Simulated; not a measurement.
# States layer by layer in five layers of blue phosphorene

The density of states of five layers of blue phosphorene, projected onto the atoms of each layer (PBEsol-D3(BJ), 18 × 18 k-points in the plane). Symbols along the top name the layers, the dashed line is the Fermi level. The brightest or darkest 1 % of values share one colour.

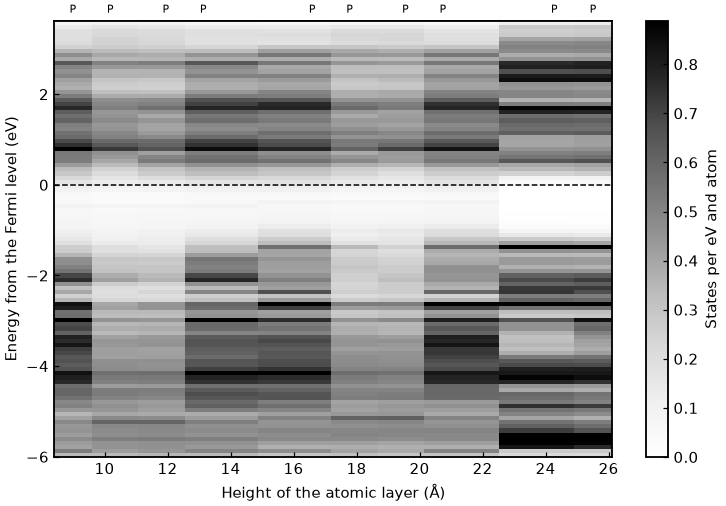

Within 1 eV of the Fermi level the lowest layer holds 0.28 states per eV and atom, the topmost 0.20 and the middle one 0.22. Only some of the empty bands were computed, so the map stops below the last of them and may lack states near its top.

Measured cost: 45 s on 4 threads of Arm Neoverse V2, shared host (SCF, bands and DOS, PBEsol-D3(BJ), P, 10 atoms, k-mesh 18×18×1, cutoff 420 eV).
